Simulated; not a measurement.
## Simulated STM of 1T-TiS2, 3 layers, AA

Aim: Tersoff-Hamann images and vacuum spectra of 1T-TiS2, 3 layers, AA.

Main program and level: unnamed code; plane-wave DFT, r2SCAN-D4, built-in PAW, in the first sound run; inputs show where later runs differ.

### Step 1. The starting structure

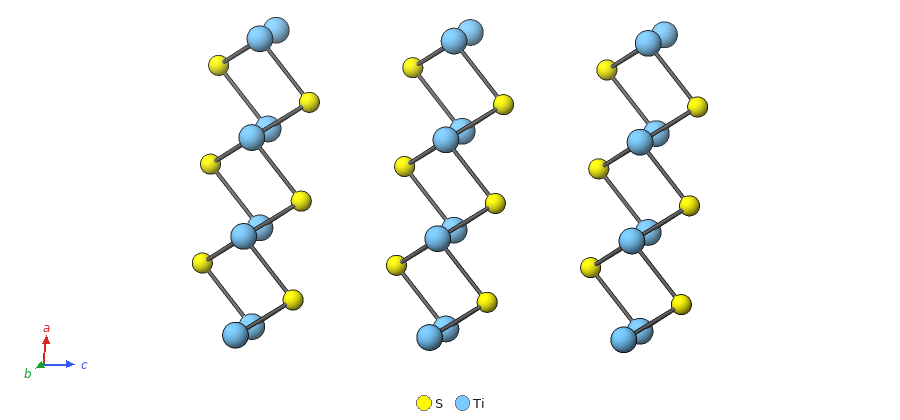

The starting structure, seen from the side, with the c axis across the page (sulfur yellow, titanium blue). 3×1×1 cells are drawn. Some periodic images of atoms are drawn too.

The cell holds 9 atoms: 6 S and 3 Ti. Cell: a = 3.410 Å, b = 3.410 Å, c = 61.642 Å, α = 90.0°, β = 90.0°, γ = 120.0°. Vacuum lies along c.

Structure file:

```cif
data_structure
_symmetry_space_group_name_H-M 'P 1'
_symmetry_Int_Tables_number 1
_cell_length_a 3.4100
_cell_length_b 3.4100
_cell_length_c 61.6416
_cell_angle_alpha 90.000
_cell_angle_beta 90.000
_cell_angle_gamma 120.000
_cell_volume 620.75
loop_
_atom_site_label
_atom_site_type_symbol
_atom_site_fract_x
_atom_site_fract_y
_atom_site_fract_z
_atom_site_occupancy
S1 S 0.66667 0.33333 0.37556 1
Ti2 Ti 0.00000 0.00000 0.40082 1
S3 S 0.33333 0.66667 0.42607 1
S4 S 0.66667 0.33333 0.47474 1
Ti5 Ti 0.00000 0.00000 0.50000 1
S6 S 0.33333 0.66667 0.52526 1
S7 S 0.66667 0.33333 0.57393 1
Ti8 Ti 0.00000 0.00000 0.59918 1
S9 S 0.33333 0.66667 0.62444 1
```

### Step 2. Relaxation

The starting cell is a guess, so the in-plane lattice and the atoms are relaxed first, with the slab cut off from its images along the normal.

Contents of input.yaml:

```yaml
crystal:
  lattice:
    - [3.41, 0.0, 0.0]
    - [-1.705, 2.9531466269, 0.0]
    - [0.0, 0.0, 61.6416486778]
  atoms:
    - { symbol: S, position: [0.6666666667, 0.3333333333, 0.3755577681] }
    - { symbol: Ti, position: [0.0, 0.0, 0.4008157143] }
    - { symbol: S, position: [0.3333333333, 0.6666666667, 0.4260736605] }
    - { symbol: S, position: [0.6666666667, 0.3333333333, 0.4747420538] }
    - { symbol: Ti, position: [0.0, 0.0, 0.5] }
    - { symbol: S, position: [0.3333333333, 0.6666666667, 0.5252579462] }
    - { symbol: S, position: [0.6666666667, 0.3333333333, 0.5739263395] }
    - { symbol: Ti, position: [0.0, 0.0, 0.5991842857] }
    - { symbol: S, position: [0.3333333333, 0.6666666667, 0.6244422319] }
  periodic: [true, true, false]
kpoints:
  mp_grid: { grid: [9, 9, 1] }
hamiltonian:
  xc: r2scan
  dispersion: d4
scf:
  occupations: { method: fermi_dirac, width: 0.05 }
  convergence: { dr2_threshold: 1.0e-09 }
relax:
  f_tol: 0.015
  max_steps: 90
  cell: {}
output:
  write_potential: true
  write_density: true
  volumetric_format: npy
```

Launch:

```
$ dft run input.yaml --threads 4 --pin off --max-ram 6144MiB --backend cpu --events-out ev --progress --plain --runs-dir out
```

Numbers of over 12 decimals in the logs are rounded to 6 here.

Log:

```text
Warning: relax.cell: scf.convergence.dr2_threshold = 1e-9 eV is looser than the 1.40143441349e-10 eV advised for a relaxation that steers and ends on the stress (1e-10 eV for each atom of the cell: 9, times the square of relax.cell.stress_2d_tol = 0.05 N/m over 25.3 Å (the atoms' height at the walk's start and 5 Å past either face), 1.973e-2 GPa, over a crystal's default 0.05). What an SCF threshold leaves in a stress goes as its square root, and in the free energy as the threshold itself, and one threshold admits the most on a small cell: [figures from the program's tests cut] Set scf.convergence.dr2_threshold to 1.40143441349e-10 eV or tighter. [rest of the remark cut]
Engine: dft, aarch64-unknown-linux-gnu
Pseudopotentials: kind: paw
Pseudopotential: S, paw, valence charge 6, recommended cutoff 500 eV (meta_gga), S.paw
Pseudopotential: Ti, paw, valence charge 12, recommended cutoff 500 eV (meta_gga), Ti.paw
Functional definition: r2SCAN
  parameter k0 = 0.174
  parameter k1 = 0.065
  parameter a1 = 4.9479
  exchange = r2scan_x(k0 = k0, k1 = k1, a1 = a1)
  correlation = r2scan_c
Crystal: 9 atoms, lattice volume = 620.746 Å³
Basis set: ecut = 500 eV, 15837 PW (Γ), exchange–correlation on 100×100×1800 points (64 copies of the dense FFT grid, shifted against one another)
Bands: 45, of which v1, the nominal top of the filled ones, is band 36 counted from 1 (35 counted from 0)
Symmetry: 12 space group operations
Space group: P-3m1 (ITA 164), of the structure as read, at distance tolerance 8.5e-5 Å
k-points: 12 of 81
Non-local potential: S, projectors of the file, l = 0: 2, l = 1: 2, l = 2: 2
Non-local potential: Ti, projectors of the file, l = 0: 3, l = 1: 2, l = 2: 3, l = 3: 1
PAW form: soft (Blöchl's): semilocal exchange-correlation on the pseudo side does not see the compensation charge
PAW frozen core: S, regenerated for the run's functional (the file was generated under x = pbe(κ = 0.804, μ = 0.219515), c = pbe(β = 0.066725))
PAW frozen core: Ti, regenerated for the run's functional (the file was generated under x = pbe(κ = 0.804, μ = 0.219515), c = pbe(β = 0.066725))
PAW one-centre angular grid: S, 302 points (default); XC on 160 Gauss nodes
PAW one-centre angular grid: Ti, 590 points (default); XC on 160 Gauss nodes
Initial density: superposition of atomic densities (neutral atoms: chi_scale 0, normalization atom), corrected by the library's trained network
Initial wavefunctions: pseudopotential atomic-orbital guess
Functional: x = r2scan, c = r2scan; τ floored in thin density (d = 2e-4 eV/Å³)
SCF iter   1: F=—  HF=-12961.560777 eV  |F-HF|=—  |Δ(HF+E_count)|=         —  Δρ=1.23e-2  dr2=1.84e0  dr2_τ=1.29e-1  ethr=1.77e-3  ⟨swp⟩=9.5  Hψ=3037  notcnv=0
preconditioner: auto → LDOS  [insulator: Δε(μ)=0.136 eV  Ē_g=6.958 eV  σ=0.050 eV  W_gap=0.55  n_scr=36 (ndim 8)  ℏωp=10.3 eV  f_vac=0.692  D(μ)=0.84/eV (n_scr^D=8)  ε∞_Penn≈3.2  β→1.0]
SCF iter   2: F=—  HF=-12964.586071 eV  |F-HF|=—  |Δ(HF+E_count)|=    3.03e0  Δρ=5.47e-2  dr2=4.13e1  dr2_τ=1.12e0  ethr=1.77e-3  ⟨swp⟩=4.9  Hψ=1437  notcnv=0  defer=18  recentre
SCF iter   3: F=—  HF=-12961.509157 eV  |F-HF|=—  |Δ(HF+E_count)|=    3.08e0  Δρ=5.17e-3  dr2=3.31e-1  dr2_τ=2.82e-3  ethr=1.77e-3  ⟨swp⟩=5.2  Hψ=1649  notcnv=0  defer=5
SCF iter   4: F=—  HF=-12961.480426 eV  |F-HF|=—  |Δ(HF+E_count)|=   2.87e-2  Δρ=1.14e-3  dr2=1.50e-2  dr2_τ=6.45e-4  ethr=4.60e-4  ⟨swp⟩=3.2  Hψ=964  notcnv=0  defer=8
SCF iter   5: F=—  HF=-12961.480293 eV  |F-HF|=—  |Δ(HF+E_count)|=   1.34e-4  Δρ=6.46e-4  dr2=6.48e-3  dr2_τ=1.23e-4  ethr=2.08e-5  ⟨swp⟩=3.3  Hψ=1184  notcnv=0  defer=8
SCF iter   6: F=—  HF=-12961.479756 eV  |F-HF|=—  |Δ(HF+E_count)|=   5.36e-4  Δρ=2.44e-4  dr2=8.38e-4  dr2_τ=1.94e-5  ethr=9.01e-6  ⟨swp⟩=2.3  Hψ=714  notcnv=0  defer=8
SCF iter   7: F=—  HF=-12961.479728 eV  |F-HF|=—  |Δ(HF+E_count)|=   2.78e-5  Δρ=3.46e-5  dr2=1.49e-5  dr2_τ=7.33e-7  ethr=1.16e-6  ⟨swp⟩=2.9  Hψ=991  notcnv=0  defer=7
SCF iter   8: F=—  HF=-12961.479723 eV  |F-HF|=—  |Δ(HF+E_count)|=   5.83e-6  Δρ=1.38e-5  dr2=2.21e-6  dr2_τ=8.36e-8  ethr=2.07e-8  ⟨swp⟩=3.0  Hψ=1151  notcnv=0  defer=7
SCF iter   9: F=—  HF=-12961.479797 eV  |F-HF|=—  |Δ(HF+E_count)|=   7.48e-5  Δρ=8.43e-6  dr2=1.16e-6  dr2_τ=2.41e-8  ethr=3.07e-9  ⟨swp⟩=2.6  Hψ=962  notcnv=0  defer=7
SCF iter  10: F=—  HF=-12961.479797 eV  |F-HF|=—  |Δ(HF+E_count)|=   2.08e-8  Δρ=1.05e-6  dr2=1.86e-8  dr2_τ=6.94e-10  ethr=1.61e-9  ⟨swp⟩=2.9  Hψ=818  notcnv=0  defer=7
SCF iter  11: F=-12961.479797 eV  HF=-12961.479797 eV  |F-HF|=1.65e-9  |Δ(HF+E_count)|=   4.22e-9  Δρ=3.93e-7  dr2=7.46e-10  dr2_τ=8.74e-11  ethr=1.39e-12  ⟨swp⟩=10.8  Hψ=5062  notcnv=0
SCF 1 converged in 11 iterations: F = -12961.479797 eV  dr2 = 7.46e-10
  greatest PAW one-centre occupation: 0.999 electrons in one spin orbital (limit 2), on the Ti atom at site 4 (counted from 0), in its partial waves of l = 1
relax step   1: F+E_penalty+E_count = -12961.47979734 eV  Δ(F+E_penalty+E_count) = +0.000e0 eV  max|allowed force component| = 1.770e0 eV/Å  Δτ_max = 0.0000 Å  P = -10.123 N/m  Ω = 620.746 Å³  fix = [c, alpha, beta]  reactions: c -0.000 N/m  (11 SCF iters, accepted)
Crystal: 9 atoms, lattice volume = 629.173 Å³
Basis set: ecut = 500 eV, 16065 PW (Γ), exchange–correlation on 100×100×1800 points (64 copies of the dense FFT grid, shifted against one another)
Initial density: handed on by an earlier stage of this run
Initial wavefunctions: those handed on with the density
iter 1 solved again at ethr=1.23e-3 eV; its pass at ethr=3.10e-3 eV (dr2=8.82e-1 eV) is discarded
SCF iter   1: F=—  HF=-12961.695413 eV  |F-HF|=—  |Δ(HF+E_count)|=         —  Δρ=7.37e-3  dr2=9.53e-1  dr2_τ=8.16e-1  ethr=1.23e-3  ⟨swp⟩=1.9  Hψ=3401  notcnv=0
preconditioner: auto → LDOS  [insulator: Δε(μ)=0.282 eV  Ē_g=6.780 eV  σ=0.050 eV  W_gap=0.88  n_scr=36 (ndim 8)  ℏωp=10.3 eV  f_vac=0.700  D(μ)=0.34/eV (n_scr^D=6)  ε∞_Penn≈3.3  β→1.0]
SCF iter   2: F=—  HF=-12963.163020 eV  |F-HF|=—  |Δ(HF+E_count)|=    1.47e0  Δρ=1.73e-2  dr2=5.65e0  dr2_τ=1.34e-1  ethr=1.23e-3  ⟨swp⟩=5.2  Hψ=1491  notcnv=0  recentre
preconditioner: auto → Resta (q_TF=auto, 1.901 Å⁻¹)  ε∞=2.9  [insulator: Δε(μ)=0.916 eV  Ē_g=7.512 eV  σ=0.050 eV  W_gap=1.00  n_scr=36 (ndim 8)  ℏωp=10.3 eV  f_vac=0.699  D(μ)=0.00/eV (n_scr^D=0)  ε∞_Penn≈2.9  vacuum switching on, ρ_ref=4.1e-3 e/Å³  β→0.5]
SCF iter   3: F=—  HF=-12962.224575 eV  |F-HF|=—  |Δ(HF+E_count)|=   9.38e-1  Δρ=2.12e-3  dr2=2.11e-2  dr2_τ=9.06e-4  ethr=1.23e-3  ⟨swp⟩=3.9  Hψ=1280  notcnv=0  defer=14
[...]
SCF iter  11: F=—  HF=-12962.316505 eV  |F-HF|=—  |Δ(HF+E_count)|=   7.10e-9  Δρ=8.75e-7  dr2=3.87e-9  dr2_τ=3.35e-10  ethr=2.07e-11  ⟨swp⟩=3.2  Hψ=1178  notcnv=0  defer=8
SCF iter  12: F=—  HF=-12962.316505 eV  |F-HF|=—  |Δ(HF+E_count)|=   1.26e-9  Δρ=2.41e-7  dr2=1.33e-9  dr2_τ=3.32e-11  ethr=5.38e-12  ⟨swp⟩=3.0  Hψ=987  notcnv=0  defer=8
SCF iter  13: F=-12962.316505 eV  HF=-12962.316505 eV  |F-HF|=4.73e-10  |Δ(HF+E_count)|=  2.00e-11  Δρ=1.38e-7  dr2=1.87e-10  dr2_τ=8.82e-12  ethr=1.39e-12  ⟨swp⟩=10.6  Hψ=3652  notcnv=0
SCF 3 converged in 13 iterations: F = -12962.316505 eV  dr2 = 1.87e-10
relax step   3: F+E_penalty+E_count = -12962.31650502 eV  Δ(F+E_penalty+E_count) = -8.463e-2 eV  max|allowed force component| = 5.380e-2 eV/Å  Δτ_max = 0.1931 Å  P = -0.757 N/m  Ω = 623.515 Å³  energy of the carried Pulay correction = -2.022e-4 eV  fix = [c, alpha, beta]  reactions: c -0.000 N/m  (13 SCF iters, accepted)
[...]
relax step   4: F+E_penalty+E_count = -12962.32605916 eV  Δ(F+E_penalty+E_count) = -9.554e-3 eV  max|allowed force component| = 6.072e-2 eV/Å  Δτ_max = 0.1767 Å  P = +0.001 N/m  Ω = 621.335 Å³  energy of the carried Pulay correction = -4.313e-5 eV  fix = [c, alpha, beta]  reactions: c +0.000 N/m  (13 SCF iters, accepted)
[...]
relax step   5: F+E_penalty+E_count = -12962.32662139 eV  Δ(F+E_penalty+E_count) = -5.622e-4 eV  max|allowed force component| = 5.847e-3 eV/Å  Δτ_max = 0.0170 Å  P = +0.037 N/m  Ω = 622.214 Å³  energy of the carried Pulay correction = -1.073e-4 eV  fix = [c, alpha, beta]  reactions: c +0.000 N/m  (10 SCF iters, accepted)
Initial wavefunctions: pseudopotential atomic-orbital guess (no wavefunctions were taken with the density)
iter 1 solved again at ethr=1.81e-7 eV; its pass at ethr=3.10e-3 eV (dr2=1.30e-4 eV) is discarded
SCF iter   1: F=—  HF=-12962.326512 eV  |F-HF|=—  |Δ(HF+E_count)|=         —  Δρ=9.47e-6  dr2=1.57e-8  dr2_τ=2.67e-8  ethr=1.81e-7  ⟨swp⟩=5.7  Hψ=5396  notcnv=0
eigensolver tolerance schedule: the retry pair's looser diagonalisation over-reported the residual by 8311.29 of it (diagonalisation noise at 0.94 of the residual, at the tolerance the schedule requests for it); recorded, not acted on — ethr = c·dr2/N_el stays at c = 1.0e-1
preconditioner: auto → LDOS  [insulator: Δε(μ)=0.240 eV  Ē_g=6.930 eV  σ=0.050 eV  W_gap=0.82  n_scr=36 (ndim 8)  ℏωp=10.3 eV  f_vac=0.707  D(μ)=0.38/eV (n_scr^D=6)  ε∞_Penn≈3.2  β→1.0]
SCF iter   2: F=—  HF=-12962.326723 eV  |F-HF|=—  |Δ(HF+E_count)|=   2.11e-4  Δρ=1.12e-6  dr2=1.83e-8  dr2_τ=5.88e-10  ethr=2.18e-11  ⟨swp⟩=6.7  Hψ=2365  notcnv=0
SCF iter   3: F=—  HF=-12962.326723 eV  |F-HF|=—  |Δ(HF+E_count)|=   4.29e-8  Δρ=1.47e-6  dr2=4.35e-8  dr2_τ=8.23e-10  ethr=2.18e-11  ⟨swp⟩=3.3  Hψ=1009  notcnv=0  recentre
SCF iter   4: F=—  HF=-12962.326723 eV  |F-HF|=—  |Δ(HF+E_count)|=   5.08e-8  Δρ=5.43e-7  dr2=3.61e-9  dr2_τ=8.19e-11  ethr=2.18e-11  ⟨swp⟩=3.0  Hψ=905  notcnv=0
SCF iter   5: F=-12962.326723 eV  HF=-12962.326723 eV  |F-HF|=1.92e-8  |Δ(HF+E_count)|=   3.59e-8  Δρ=1.15e-7  dr2=1.49e-10  dr2_τ=5.21e-12  ethr=1.39e-12  ⟨swp⟩=12.3  Hψ=4701  notcnv=0
SCF 6 converged in 5 iterations: F = -12962.326723 eV  dr2 = 1.49e-10
relax step   6: F+E_penalty+E_count = -12962.32672300 eV  Δ(F+E_penalty+E_count) = -1.016e-4 eV  max|allowed force component| = 5.850e-3 eV/Å  Δτ_max = 0.0000 Å  P = +0.033 N/m  Ω = 622.214 Å³  fix = [c, alpha, beta]  reactions: c +0.000 N/m  stress off target by 3.34e-2 N/m on what of the cell is left free  SCF on the basis re-selected at this cell (its energy is not comparable with the rows above)  (5 SCF iters)
basis re-selected at this cell: Δ(F+E_penalty+E_count) = -1.016e-4 eV, ΔP = -0.004 N/m vs the last step (what re-selecting the basis moved, of the pressure what is left beyond the Pulay correction that the steps carried, after the strain that the cell walked since its last selection, with what the two solves' SCF thresholds leave and, on support functions, any second-order correction that the steps lacked; it is no m [...]
WARN: The output density's exchange-correlation potential varies sharply where the density is thin. Do not read a vacuum level from v_tot or v_xc, or from such a field of the output density. On a cell that repeats whose density bears no net charge and no dipole along the vacuum's axis use v_es (v_loc + v_h of the components); under efield.dipole_correction with no amplitude use v_es + v_field, which holds any externa [...]
SCF converged after 5 iterations
Free energy (F): -12962.326723 eV
Harris-Foulkes:  -12962.326723 eV  (|F-HF|=1.92e-8)
Internal energy: -12962.322691 eV  (E = F + TS)
E sigma→0 (E₀):  -12962.324707 eV
Entropy (-TS):   -0.004032 eV (-0.448 meV/atom)
Fermi energy:    -5.984641 eV
--- Per-component energies (eV) ---
  E_band       = -1695.104832
  E_kinetic    = 1456.135107
  E_local      = -460178.961071  (includes V_loc(G=0)·N_el)
  E_nonlocal   = 184.144269
  E_hartree    = 229160.949273
  E_xc         = -832.428534
  E_vxc        = -969.495050  (∫ρ·V_xc dr)
  E_paw        = -6822.445392  (= ΣΔE_a)
  E_vpaw       = -562.937397  (= ΣTr[D̂ρ^β])
  E_aug_tail   = 0.000282  (compensation charges beyond the density's cutoff)
  E_vtau       = 54.111008  (kinetic-family band-sum trace: ∫τ·v_τ [+ j·A + Jᵃ·Aᵃ] dr)
  E_ewald      = 224072.569712
  E_disp       = -0.867364  (pairwise vdW)
  E_core_change = -1.418972  (= ΣΔE_core)
  E_smearing   = -0.004032  (= −TS)
  E_closure    = 0.000000  (closes the sum)
  Σ components = -12962.326723   (vs F -12962.326723, Δ=0.00e0)
--- Forces (eV/Å), atoms counted from 1 ---
  atom   1  S      0.00000000     0.00000000    -0.00244382
  atom   2  Ti     0.00000000    -0.00000000     0.00584967
  atom   3  S      0.00000000    -0.00000000    -0.00130750
  atom   4  S      0.00000000     0.00000000    -0.00102400
  atom   5  Ti     0.00000000     0.00000000     0.00000000
  atom   6  S      0.00000000    -0.00000000     0.00102400
  atom   7  S     -0.00000000     0.00000000     0.00130750
  atom   8  Ti     0.00000000     0.00000000    -0.00584967
  atom   9  S      0.00000000    -0.00000000     0.00244382
  max |Σ_I F_I| component: 5.78e-19 eV/Å
--- 2D stress c σ (N/m, compression-positive) ---
        0.033435      -0.000000       0.000000
        0.000000       0.033435       0.000000
        0.000000       0.000000       0.000000
  P = ½ c Tr σ = 0.0334 N/m
--- Band table (eV; the first three rows and the last of 12) ---
  k-point 0: bands = [... 32 lower, -6.1176, -6.1176, -6.0826, -6.0826, -5.4669, -5.4669, -5.4607, -5.4607, ... 5 higher]
  k-point 1: bands = [... 32 lower, -6.7238, -6.6612, -6.6200, -6.5266, -5.2764, -5.2680, -5.2605, -4.9524, ... 5 higher]
  k-point 2: bands = [... 32 lower, -7.2572, -7.2070, -7.0239, -6.7056, -5.4474, -5.3979, -5.3591, -4.4868, ... 5 higher]
  k-point 11: bands = [... 32 lower, -8.5884, -8.5884, -8.4749, -8.4749, -4.7504, -4.7389, -4.7347, -4.3280, ... 5 higher]
  the weakly bound empty levels are not read free of the cell's end (no_gap_told)
--- Relaxed structure (5 steps of the walk, 5 accepted, 1 SCFs on fresh bases) ---
  F+E_penalty+E_count = -12962.32672300 eV   max|allowed force component| = 5.850e-3 eV/Å   (the final SCF, on the basis selected at the relaxed cell)
  cell:  # Å, volume = 622.2143 Å³
    - [3.414032, 0.0, 0]
    - [-1.707016, 2.956638, 0]
    - [0, 0, 61.6416486778]
  atoms:
    - { symbol: S, position: [0.666667, 0.333333, 0.383119] }
    - { symbol: Ti, position: [0, 0, 0.405908] }
    - { symbol: S, position: [0.333333, 0.666667, 0.428649] }
    - { symbol: S, position: [0.666667, 0.333333, 0.477249] }
    - { symbol: Ti, position: [0, 0, 0.5] }
    - { symbol: S, position: [0.333333, 0.666667, 0.522751] }
    - { symbol: S, position: [0.666667, 0.333333, 0.571351] }
    - { symbol: Ti, position: [0, 0, 0.594092] }
    - { symbol: S, position: [0.333333, 0.666667, 0.616881] }
```

The job ended after 3.2 min (4 threads of Arm Neoverse N1, shared host; peak memory 2.3 GiB).

Relaxation path:

```
step  energy less that of the first step (eV)  largest force component (eV/Å)  volume (Å³)
   1                                   0.0000                          1.7696       620.75
   2                                  -0.7521                          0.5441       629.17
   3                                  -0.8367                          0.0538       623.52
   4                                  -0.8463                          0.0607       621.34
   5                                  -0.8468                          0.0058       622.21
  6*                                  -0.8469                          0.0059       622.21
```

Relaxation steps marked * repeat the geometry before them on a plane-wave basis chosen anew for their cell, so energy and pressure can jump there.

Forces are held to the 12 operations that the run works with; a distortion that breaks them can't arise in this run.

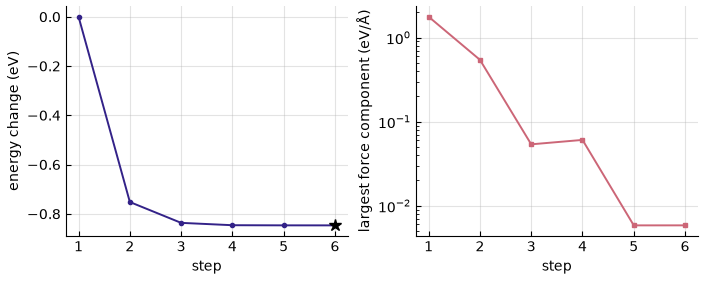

Energy and largest force along the relaxation. Stars mark steps on a basis chosen anew.

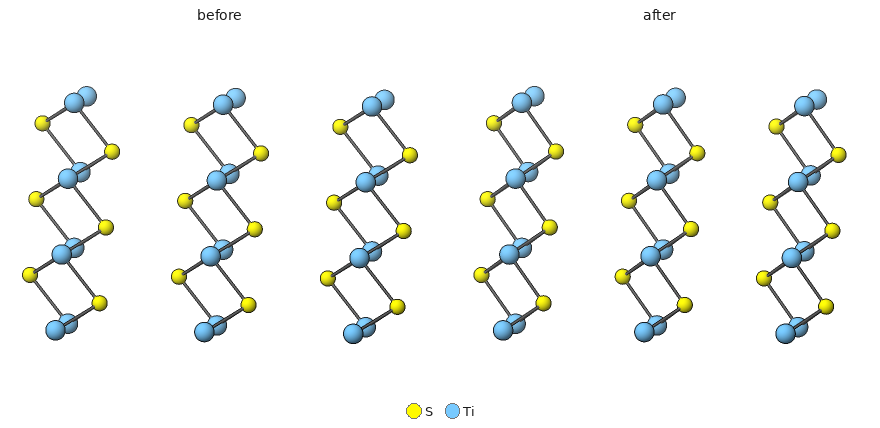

The structure before and after the relaxation, drawn at the same scale.

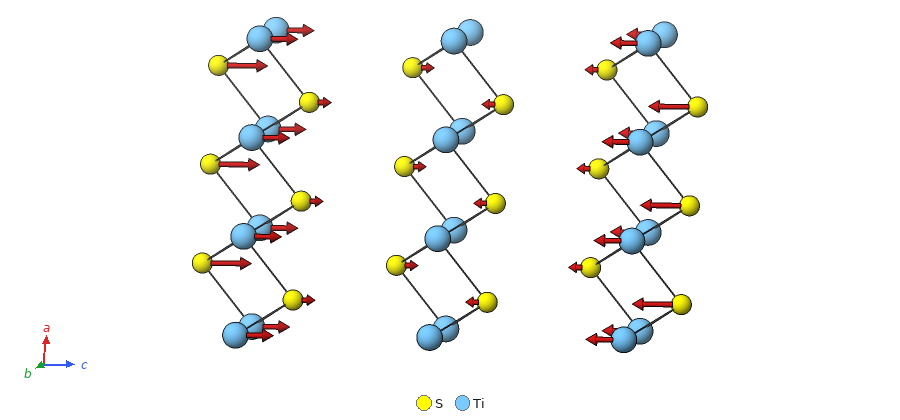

Displacements in the relaxation, exaggerated, measured against the changing cell; the longest in the cell stands for 0.47 Å. 3×1×1 cells are drawn. Some periodic images of atoms are drawn too.

```
cell as run  before  after  change
      a (Å)   3.410  3.414  +0.1 %
      b (Å)   3.410  3.414  +0.1 %
```

The atoms that moved most (Å, along periodic axes as changes of fractional coordinates times the final cell, across vacuum about the mean position):

```
atom     dx     dy      dz  length
  S9  0.000  0.000  -0.466   0.466
  S1  0.000  0.000   0.466   0.466
 Ti8  0.000  0.000  -0.314   0.314
 Ti2  0.000  0.000   0.314   0.314
  S7  0.000  0.000  -0.159   0.159
  S3  0.000  0.000   0.159   0.159
  S6  0.000  0.000  -0.155   0.155
  S4  0.000  0.000   0.155   0.155
```

Numbers from this step:

* energy at zero smearing: -12962.3247 eV

The lattice constant a goes from 3.410 to 3.414 Å.

(Part 1 of 3 ends here.)

[Logs are printed without paths, hosts, clocks, repeated set-up lines and the standing remarks that a program may print on its own settings, such as how far it seeks lower states.]

[Hosts, paths, dates, database ids (printed as entryN), source tags and the programs' standing remarks are cut or masked in the printed files.]
